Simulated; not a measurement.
# Run report: Si2NH8F, molecular dynamics (part 1 of 4)

The run: molecular dynamics of Si2NH8F. Method and program: RKS CAM-B3LYP/def2-SVP.

It belongs to a series of runs on one base structure; here: dynamics from the highest image of the converged band. Figures and captions count atoms from 1; the log counts them from 0 in places.

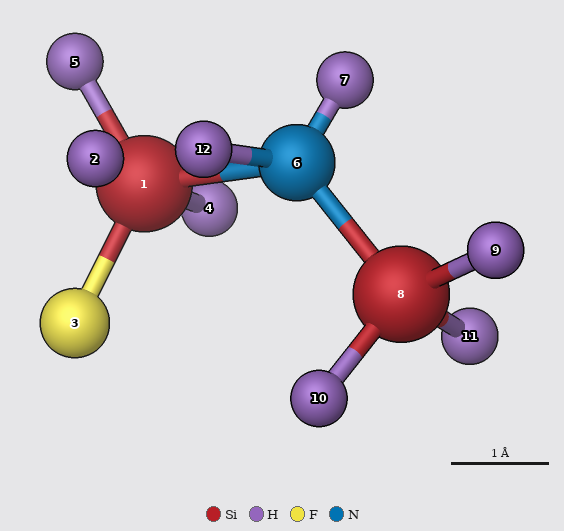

Fig. 1: The structure as given in the input (ball-and-stick view, seen at a tilt; atoms are numbered from 1 in the order of the input). Bond lengths as drawn: F–Si 1.63 Å, H–N 1.02 to 1.23 Å, H–Si 1.48 to 1.51 Å and N–Si 1.79 to 1.90 Å.

Input file:
```yaml
crystal:
  periodic: [false, false, false]
  atoms:
    - { symbol: Si, position_ang: [-0.377524, 0.059084, -0.081869] }
    - { symbol: H, position_ang: [0.089926, -1.069244, 1.234201] }
    - { symbol: F, position_ang: [0.830755, 0.996643, 0.471994] }
    - { symbol: H, position_ang: [-0.984747, 1.064757, -1.023801] }
    - { symbol: H, position_ang: [-0.185666, -1.116386, -0.97026] }
    - { symbol: "N", position_ang: [-1.878625, -0.091793, 1.075028] }
    - { symbol: H, position_ang: [-2.671741, -0.553993, 0.619162] }
    - { symbol: Si, position_ang: [-2.369475, 1.232127, 2.169409] }
    - { symbol: H, position_ang: [-3.39456, 0.698148, 3.101684] }
    - { symbol: H, position_ang: [-1.148922, 1.651051, 2.895705] }
    - { symbol: H, position_ang: [-2.938097, 2.361406, 1.391757] }
    - { symbol: H, position_ang: [-0.988524, -0.8317, 1.481087] }
basis:
  gaussian: { orbitals: def2-SVP }
hamiltonian:
  xc: cam_b3lyp
md:
  timestep: 0.5
  n_steps: 200
  ensemble: nve
  temperature: 100.0
  initial_velocities: maxwell_boltzmann
  seed: 10658
```

Run as:
```bash
dft run input.yaml --threads 4 --pin off --max-ram 5120MiB --backend cpu --events-out ev --progress --plain --runs-dir out
```

Output:
```
Engine: dft, aarch64-unknown-linux-gnu
Functional definition: CAM-B3LYP
  parameter alpha = 0.19
  parameter beta = 0.46
  parameter omega = 0.33/bohr
  parameter ac = 0.81
  exchange = (1 - alpha - beta)*b88_x + beta*b88_x_sr(omega) + alpha*exact_x + beta*exact_x_lr(omega)
  correlation = (1 - ac)*vwn5_c + ac*lyp_c
1085 factors; integrals over basis functions are off by at most 3.6e-4 eV
412 factors; integrals over basis functions are off by at most 5.7e-7 eV
mean field evaluation 1: about -20078.6006 eV, gradient 4.8e1 eV
mean field evaluation 2: about -20076.5247 eV, gradient 5.8e1 eV
mean field evaluation 4: about -20082.6207 eV, gradient 6.6e-1 eV
mean field evaluation 8: about -20082.6272 eV, gradient 1.2e-2 eV
mean field -20082.62720473 eV, -738.0229372802 hartree, gradient 2.8e-5 eV, S^2 0.000000; 0 other end points of the search recorded, 0 dependent functions left out
the calculation of the forces begins
reference -20082.62734179 eV, -738.0229423169 hartree; 26, 26 occupied and 78, 78 virtual orbitals, 1085 factors
md step     0: t =     0.00 fs  T =   100.0 K  F+E_penalty+E_count = -20082.62720473 eV  E_kin = 0.129260 eV  conserved = -20082.49794473 eV  (24 SCF iters)
these checks for a lower state are left out or cut short: starts, cluster_reference, orbital_swaps, neighbouring_geometries, increment
1085 factors; integrals over basis functions are off by at most 3.6e-4 eV
412 factors; integrals over basis functions are off by at most 5.7e-7 eV
mean field evaluation 16: about -20082.6208 eV, gradient 2.1e-3 eV
mean field -20082.62625728 eV, -738.0229024619 hartree, gradient 3.5e-5 eV, S^2 0.000000; 0 other end points of the search recorded, 0 dependent functions left out
the calculation of the forces begins
reference -20082.62639434 eV, -738.0229074990 hartree; 26, 26 occupied and 78, 78 virtual orbitals, 1085 factors
md step     1: t =     0.50 fs  T =    99.3 K  F+E_penalty+E_count = -20082.62625728 eV  E_kin = 0.128332 eV  conserved = -20082.49792511 eV  (26 SCF iters)
[... from here on the SCF iterations and repeated set-up lines of each step are left out, up to the last step ...]
md step     2: t =     1.00 fs  T =    96.9 K  F+E_penalty+E_count = -20082.62310459 eV  E_kin = 0.125227 eV  conserved = -20082.49787735 eV  (26 SCF iters)
md step     3: t =     1.50 fs  T =    93.4 K  F+E_penalty+E_count = -20082.61850347 eV  E_kin = 0.120693 eV  conserved = -20082.49781066 eV  (26 SCF iters)
md step     4: t =     2.00 fs  T =    89.6 K  F+E_penalty+E_count = -20082.61351784 eV  E_kin = 0.115781 eV  conserved = -20082.49773702 eV  (26 SCF iters)
md step     5: t =     2.50 fs  T =    86.4 K  F+E_penalty+E_count = -20082.60933618 eV  E_kin = 0.111668 eV  conserved = -20082.49766778 eV  (26 SCF iters)
md step     6: t =     3.00 fs  T =    84.7 K  F+E_penalty+E_count = -20082.60709319 eV  E_kin = 0.109481 eV  conserved = -20082.49761183 eV  (26 SCF iters)
md step     7: t =     3.50 fs  T =    85.2 K  F+E_penalty+E_count = -20082.60772948 eV  E_kin = 0.110154 eV  conserved = -20082.49757501 eV  (26 SCF iters)
md step     8: t =     4.00 fs  T =    88.5 K  F+E_penalty+E_count = -20082.61190598 eV  E_kin = 0.114347 eV  conserved = -20082.49755882 eV  (26 SCF iters)
md step     9: t =     4.50 fs  T =    94.7 K  F+E_penalty+E_count = -20082.61997573 eV  E_kin = 0.122413 eV  conserved = -20082.49756281 eV  (26 SCF iters)
md step    10: t =     5.00 fs  T =   104.0 K  F+E_penalty+E_count = -20082.63199420 eV  E_kin = 0.134409 eV  conserved = -20082.49758480 eV  (26 SCF iters)
md step    11: t =     5.50 fs  T =   116.1 K  F+E_penalty+E_count = -20082.64775488 eV  E_kin = 0.150133 eV  conserved = -20082.49762151 eV  (26 SCF iters)
md step    12: t =     6.00 fs  T =   130.9 K  F+E_penalty+E_count = -20082.66684170 eV  E_kin = 0.169173 eV  conserved = -20082.49766848 eV  (26 SCF iters)
md step    13: t =     6.50 fs  T =   147.7 K  F+E_penalty+E_count = -20082.68869833 eV  E_kin = 0.190979 eV  conserved = -20082.49771899 eV  (26 SCF iters)
md step    14: t =     7.00 fs  T =   166.3 K  F+E_penalty+E_count = -20082.71272034 eV  E_kin = 0.214954 eV  conserved = -20082.49776597 eV  (26 SCF iters)
md step    15: t =     7.50 fs  T =   186.1 K  F+E_penalty+E_count = -20082.73835698 eV  E_kin = 0.240554 eV  conserved = -20082.49780292 eV  (26 SCF iters)
md step    16: t =     8.00 fs  T =   206.8 K  F+E_penalty+E_count = -20082.76519755 eV  E_kin = 0.267370 eV  conserved = -20082.49782758 eV  (26 SCF iters)
md step    17: t =     8.50 fs  T =   228.3 K  F+E_penalty+E_count = -20082.79299519 eV  E_kin = 0.295151 eV  conserved = -20082.49784431 eV  (26 SCF iters)
md step    18: t =     9.00 fs  T =   250.4 K  F+E_penalty+E_count = -20082.82159550 eV  E_kin = 0.323731 eV  conserved = -20082.49786485 eV  (25 SCF iters)
md step    19: t =     9.50 fs  T =   273.0 K  F+E_penalty+E_count = -20082.85077599 eV  E_kin = 0.352874 eV  conserved = -20082.49790186 eV  (25 SCF iters)
md step    20: t =    10.00 fs  T =   295.6 K  F+E_penalty+E_count = -20082.88007348 eV  E_kin = 0.382112 eV  conserved = -20082.49796134 eV  (25 SCF iters)
md step    21: t =    10.50 fs  T =   317.7 K  F+E_penalty+E_count = -20082.90870369 eV  E_kin = 0.410663 eV  conserved = -20082.49804036 eV  (25 SCF iters)
md step    22: t =    11.00 fs  T =   338.5 K  F+E_penalty+E_count = -20082.93563155 eV  E_kin = 0.437506 eV  conserved = -20082.49812585 eV  (25 SCF iters)
md step    23: t =    11.50 fs  T =   357.1 K  F+E_penalty+E_count = -20082.95978081 eV  E_kin = 0.461580 eV  conserved = -20082.49820065 eV  (25 SCF iters)
md step    24: t =    12.00 fs  T =   372.9 K  F+E_penalty+E_count = -20082.98029452 eV  E_kin = 0.482045 eV  conserved = -20082.49824994 eV  (25 SCF iters)
md step    25: t =    12.50 fs  T =   385.7 K  F+E_penalty+E_count = -20082.99675485 eV  E_kin = 0.498491 eV  conserved = -20082.49826359 eV  (25 SCF iters)
md step    26: t =    13.00 fs  T =   395.4 K  F+E_penalty+E_count = -20083.00931719 eV  E_kin = 0.511079 eV  conserved = -20082.49823771 eV  (25 SCF iters)
md step    27: t =    13.50 fs  T =   402.7 K  F+E_penalty+E_count = -20083.01874650 eV  E_kin = 0.520574 eV  conserved = -20082.49817273 eV  (24 SCF iters)
md step    28: t =    14.00 fs  T =   408.7 K  F+E_penalty+E_count = -20083.02636543 eV  E_kin = 0.528287 eV  conserved = -20082.49807832 eV  (25 SCF iters)
md step    29: t =    14.50 fs  T =   414.6 K  F+E_penalty+E_count = -20083.03388540 eV  E_kin = 0.535914 eV  conserved = -20082.49797131 eV  (25 SCF iters)
md step    30: t =    15.00 fs  T =   421.8 K  F+E_penalty+E_count = -20083.04311743 eV  E_kin = 0.545240 eV  conserved = -20082.49787732 eV  (25 SCF iters)
md step    31: t =    15.50 fs  T =   431.5 K  F+E_penalty+E_count = -20083.05557767 eV  E_kin = 0.557756 eV  conserved = -20082.49782183 eV  (25 SCF iters)
md step    32: t =    16.00 fs  T =   444.3 K  F+E_penalty+E_count = -20083.07209441 eV  E_kin = 0.574271 eV  conserved = -20082.49782388 eV  (25 SCF iters)
md step    33: t =    16.50 fs  T =   460.1 K  F+E_penalty+E_count = -20083.09254920 eV  E_kin = 0.594665 eV  conserved = -20082.49788431 eV  (25 SCF iters)
md step    34: t =    17.00 fs  T =   478.0 K  F+E_penalty+E_count = -20083.11588640 eV  E_kin = 0.617901 eV  conserved = -20082.49798545 eV  (25 SCF iters)
md step    35: t =    17.50 fs  T =   496.9 K  F+E_penalty+E_count = -20083.14040215 eV  E_kin = 0.642304 eV  conserved = -20082.49809803 eV  (25 SCF iters)
md step    36: t =    18.00 fs  T =   515.2 K  F+E_penalty+E_count = -20083.16419861 eV  E_kin = 0.666004 eV  conserved = -20082.49819498 eV  (25 SCF iters)
md step    37: t =    18.50 fs  T =   531.8 K  F+E_penalty+E_count = -20083.18560604 eV  E_kin = 0.687345 eV  conserved = -20082.49826122 eV  (25 SCF iters)
md step    38: t =    19.00 fs  T =   545.5 K  F+E_penalty+E_count = -20083.20341946 eV  E_kin = 0.705123 eV  conserved = -20082.49829664 eV  (25 SCF iters)
md step    39: t =    19.50 fs  T =   555.9 K  F+E_penalty+E_count = -20083.21691766 eV  E_kin = 0.718608 eV  conserved = -20082.49830941 eV  (25 SCF iters)
md step    40: t =    20.00 fs  T =   562.8 K  F+E_penalty+E_count = -20083.22576067 eV  E_kin = 0.727456 eV  conserved = -20082.49830513 eV  (25 SCF iters)
md step    41: t =    20.50 fs  T =   566.0 K  F+E_penalty+E_count = -20083.22990444 eV  E_kin = 0.731620 eV  conserved = -20082.49828472 eV  (26 SCF iters)
md step    42: t =    21.00 fs  T =   565.8 K  F+E_penalty+E_count = -20083.22959663 eV  E_kin = 0.731352 eV  conserved = -20082.49824467 eV  (26 SCF iters)
md step    43: t =    21.50 fs  T =   562.6 K  F+E_penalty+E_count = -20083.22543642 eV  E_kin = 0.727255 eV  conserved = -20082.49818160 eV  (26 SCF iters)
md step    44: t =    22.00 fs  T =   557.3 K  F+E_penalty+E_count = -20083.21842245 eV  E_kin = 0.720325 eV  conserved = -20082.49809724 eV  (26 SCF iters)
md step    45: t =    22.50 fs  T =   550.8 K  F+E_penalty+E_count = -20083.20992087 eV  E_kin = 0.711921 eV  conserved = -20082.49799962 eV  (26 SCF iters)
md step    46: t =    23.00 fs  T =   544.4 K  F+E_penalty+E_count = -20083.20153375 eV  E_kin = 0.703632 eV  conserved = -20082.49790134 eV  (26 SCF iters)
md step    47: t =    23.50 fs  T =   539.3 K  F+E_penalty+E_count = -20083.19488976 eV  E_kin = 0.697073 eV  conserved = -20082.49781690 eV  (26 SCF iters)
md step    48: t =    24.00 fs  T =   536.6 K  F+E_penalty+E_count = -20083.19140071 eV  E_kin = 0.693641 eV  conserved = -20082.49775977 eV  (25 SCF iters)
md step    49: t =    24.50 fs  T =   537.1 K  F+E_penalty+E_count = -20083.19203168 eV  E_kin = 0.694291 eV  conserved = -20082.49774022 eV  (24 SCF iters)
md step    50: t =    25.00 fs  T =   541.1 K  F+E_penalty+E_count = -20083.19712676 eV  E_kin = 0.699363 eV  conserved = -20082.49776342 eV  (25 SCF iters)
md step    51: t =    25.50 fs  T =   548.1 K  F+E_penalty+E_count = -20083.20632272 eV  E_kin = 0.708494 eV  conserved = -20082.49782833 eV  (25 SCF iters)
md step    52: t =    26.00 fs  T =   557.5 K  F+E_penalty+E_count = -20083.21856677 eV  E_kin = 0.720639 eV  conserved = -20082.49792797 eV  (26 SCF iters)
md step    53: t =    26.50 fs  T =   568.0 K  F+E_penalty+E_count = -20083.23223370 eV  E_kin = 0.734182 eV  conserved = -20082.49805120 eV  (26 SCF iters)
md step    54: t =    27.00 fs  T =   578.0 K  F+E_penalty+E_count = -20083.24531524 eV  E_kin = 0.747130 eV  conserved = -20082.49818513 eV  (26 SCF iters)
md step    55: t =    27.50 fs  T =   585.9 K  F+E_penalty+E_count = -20083.25564369 eV  E_kin = 0.757327 eV  conserved = -20082.49831638 eV  (26 SCF iters)
md step    56: t =    28.00 fs  T =   590.0 K  F+E_penalty+E_count = -20083.26112514 eV  E_kin = 0.762694 eV  conserved = -20082.49843100 eV  (26 SCF iters)
md step    57: t =    28.50 fs  T =   589.1 K  F+E_penalty+E_count = -20083.25998568 eV  E_kin = 0.761474 eV  conserved = -20082.49851149 eV  (25 SCF iters)
md step    58: t =    29.00 fs  T =   582.2 K  F+E_penalty+E_count = -20083.25106546 eV  E_kin = 0.752529 eV  conserved = -20082.49853638 eV  (24 SCF iters)
md step    59: t =    29.50 fs  T =   569.2 K  F+E_penalty+E_count = -20083.23416918 eV  E_kin = 0.735687 eV  conserved = -20082.49848196 eV  (26 SCF iters)
md step    60: t =    30.00 fs  T =   550.9 K  F+E_penalty+E_count = -20083.21040998 eV  E_kin = 0.712076 eV  conserved = -20082.49833414 eV  (25 SCF iters)
md step    61: t =    30.50 fs  T =   529.4 K  F+E_penalty+E_count = -20083.18237415 eV  E_kin = 0.684269 eV  conserved = -20082.49810522 eV  (25 SCF iters)
md step    62: t =    31.00 fs  T =   507.5 K  F+E_penalty+E_count = -20083.15389355 eV  E_kin = 0.656055 eV  conserved = -20082.49783897 eV  (26 SCF iters)
md step    63: t =    31.50 fs  T =   488.7 K  F+E_penalty+E_count = -20083.12933779 eV  E_kin = 0.631735 eV  conserved = -20082.49760309 eV  (25 SCF iters)
md step    64: t =    32.00 fs  T =   475.9 K  F+E_penalty+E_count = -20083.11255826 eV  E_kin = 0.615093 eV  conserved = -20082.49746534 eV  (25 SCF iters)
md step    65: t =    32.50 fs  T =   470.7 K  F+E_penalty+E_count = -20083.10584662 eV  E_kin = 0.608381 eV  conserved = -20082.49746550 eV  (26 SCF iters)
md step    66: t =    33.00 fs  T =   473.3 K  F+E_penalty+E_count = -20083.10932588 eV  E_kin = 0.611729 eV  conserved = -20082.49759648 eV  (26 SCF iters)
md step    67: t =    33.50 fs  T =   482.1 K  F+E_penalty+E_count = -20083.12102964 eV  E_kin = 0.623217 eV  conserved = -20082.49781221 eV  (26 SCF iters)
md step    68: t =    34.00 fs  T =   494.8 K  F+E_penalty+E_count = -20083.13759457 eV  E_kin = 0.639547 eV  conserved = -20082.49804744 eV  (25 SCF iters)
md step    69: t =    34.50 fs  T =   508.3 K  F+E_penalty+E_count = -20083.15525668 eV  E_kin = 0.657014 eV  conserved = -20082.49824246 eV  (26 SCF iters)
md step    70: t =    35.00 fs  T =   520.2 K  F+E_penalty+E_count = -20083.17078044 eV  E_kin = 0.672420 eV  conserved = -20082.49836064 eV  (26 SCF iters)
md step    71: t =    35.50 fs  T =   528.9 K  F+E_penalty+E_count = -20083.18207181 eV  E_kin = 0.683683 eV  conserved = -20082.49838838 eV  (26 SCF iters)
md step    72: t =    36.00 fs  T =   533.9 K  F+E_penalty+E_count = -20083.18842780 eV  E_kin = 0.690095 eV  conserved = -20082.49833260 eV  (25 SCF iters)
md step    73: t =    36.50 fs  T =   535.6 K  F+E_penalty+E_count = -20083.19047642 eV  E_kin = 0.692266 eV  conserved = -20082.49821070 eV  (26 SCF iters)
md step    74: t =    37.00 fs  T =   535.2 K  F+E_penalty+E_count = -20083.18991320 eV  E_kin = 0.691864 eV  conserved = -20082.49804951 eV  (26 SCF iters)
md step    75: t =    37.50 fs  T =   534.7 K  F+E_penalty+E_count = -20083.18909516 eV  E_kin = 0.691215 eV  conserved = -20082.49788037 eV  (26 SCF iters)
md step    76: t =    38.00 fs  T =   536.0 K  F+E_penalty+E_count = -20083.19055900 eV  E_kin = 0.692826 eV  conserved = -20082.49773283 eV  (26 SCF iters)
md step    77: t =    38.50 fs  T =   540.7 K  F+E_penalty+E_count = -20083.19654822 eV  E_kin = 0.698918 eV  conserved = -20082.49762994 eV  (25 SCF iters)
md step    78: t =    39.00 fs  T =   550.1 K  F+E_penalty+E_count = -20083.20864515 eV  E_kin = 0.711063 eV  conserved = -20082.49758177 eV  (26 SCF iters)
md step    79: t =    39.50 fs  T =   564.8 K  F+E_penalty+E_count = -20083.22759512 eV  E_kin = 0.730008 eV  conserved = -20082.49758740 eV  (25 SCF iters)
md step    80: t =    40.00 fs  T =   584.6 K  F+E_penalty+E_count = -20083.25332157 eV  E_kin = 0.755685 eV  conserved = -20082.49763640 eV  (25 SCF iters)
md step    81: t =    40.50 fs  T =   609.1 K  F+E_penalty+E_count = -20083.28507445 eV  E_kin = 0.787358 eV  conserved = -20082.49771656 eV  (25 SCF iters)
md step    82: t =    41.00 fs  T =   637.3 K  F+E_penalty+E_count = -20083.32161055 eV  E_kin = 0.823790 eV  conserved = -20082.49782045 eV  (25 SCF iters)
md step    83: t =    41.50 fs  T =   667.9 K  F+E_penalty+E_count = -20083.36132759 eV  E_kin = 0.863384 eV  conserved = -20082.49794337 eV  (24 SCF iters)
md step    84: t =    42.00 fs  T =   699.6 K  F+E_penalty+E_count = -20083.40234214 eV  E_kin = 0.904259 eV  conserved = -20082.49808363 eV  (25 SCF iters)
md step    85: t =    42.50 fs  T =   730.5 K  F+E_penalty+E_count = -20083.44252961 eV  E_kin = 0.944292 eV  conserved = -20082.49823804 eV  (25 SCF iters)
md step    86: t =    43.00 fs  T =   759.1 K  F+E_penalty+E_count = -20083.47958552 eV  E_kin = 0.981189 eV  conserved = -20082.49839683 eV  (25 SCF iters)
md step    87: t =    43.50 fs  T =   783.4 K  F+E_penalty+E_count = -20083.51117902 eV  E_kin = 1.012639 eV  conserved = -20082.49854050 eV  (25 SCF iters)
md step    88: t =    44.00 fs  T =   802.0 K  F+E_penalty+E_count = -20083.53525696 eV  E_kin = 1.036617 eV  conserved = -20082.49863971 eV  (25 SCF iters)
md step    89: t =    44.50 fs  T =   813.7 K  F+E_penalty+E_count = -20083.55050502 eV  E_kin = 1.051848 eV  conserved = -20082.49865724 eV  (24 SCF iters)
md step    90: t =    45.00 fs  T =   818.8 K  F+E_penalty+E_count = -20083.55689205 eV  E_kin = 1.058329 eV  conserved = -20082.49856345 eV  (25 SCF iters)
md step    91: t =    45.50 fs  T =   818.3 K  F+E_penalty+E_count = -20083.55608864 eV  E_kin = 1.057734 eV  conserved = -20082.49835459 eV  (25 SCF iters)
md step    92: t =    46.00 fs  T =   815.0 K  F+E_penalty+E_count = -20083.55148638 eV  E_kin = 1.053418 eV  conserved = -20082.49806788 eV  (25 SCF iters)
md step    93: t =    46.50 fs  T =   812.2 K  F+E_penalty+E_count = -20083.54760436 eV  E_kin = 1.049824 eV  conserved = -20082.49778086 eV  (25 SCF iters)
md step    94: t =    47.00 fs  T =   813.3 K  F+E_penalty+E_count = -20083.54891155 eV  E_kin = 1.051326 eV  conserved = -20082.49758548 eV  (25 SCF iters)
md step    95: t =    47.50 fs  T =   820.7 K  F+E_penalty+E_count = -20083.55844276 eV  E_kin = 1.060893 eV  conserved = -20082.49754991 eV  (25 SCF iters)
md step    96: t =    48.00 fs  T =   834.8 K  F+E_penalty+E_count = -20083.57679245 eV  E_kin = 1.079110 eV  conserved = -20082.49768255 eV  (24 SCF iters)
md step    97: t =    48.50 fs  T =   854.1 K  F+E_penalty+E_count = -20083.60197791 eV  E_kin = 1.104047 eV  conserved = -20082.49793106 eV  (25 SCF iters)
md step    98: t =    49.00 fs  T =   875.8 K  F+E_penalty+E_count = -20083.63021819 eV  E_kin = 1.132010 eV  conserved = -20082.49820777 eV  (24 SCF iters)
md step    99: t =    49.50 fs  T =   896.5 K  F+E_penalty+E_count = -20083.65724285 eV  E_kin = 1.158811 eV  conserved = -20082.49843177 eV  (25 SCF iters)
md step   100: t =    50.00 fs  T =   913.7 K  F+E_penalty+E_count = -20083.67954443 eV  E_kin = 1.180993 eV  conserved = -20082.49855179 eV  (25 SCF iters)
md step   101: t =    50.50 fs  T =   925.7 K  F+E_penalty+E_count = -20083.69517436 eV  E_kin = 1.196617 eV  conserved = -20082.49855718 eV  (25 SCF iters)
md step   102: t =    51.00 fs  T =   932.6 K  F+E_penalty+E_count = -20083.70395274 eV  E_kin = 1.205487 eV  conserved = -20082.49846613 eV  (25 SCF iters)
md step   103: t =    51.50 fs  T =   935.3 K  F+E_penalty+E_count = -20083.70722310 eV  E_kin = 1.208911 eV  conserved = -20082.49831228 eV  (25 SCF iters)
md step   104: t =    52.00 fs  T =   935.5 K  F+E_penalty+E_count = -20083.70735050 eV  E_kin = 1.209217 eV  conserved = -20082.49813336 eV  (25 SCF iters)
```

Cost: the CAM-B3LYP/def2-SVP dynamics run behind this (12 atoms in its input) took 3.9 min on 4 threads of Arm Neoverse V2, with a peak memory of 0.27 GiB. The host was shared with other jobs. The program was a development build.
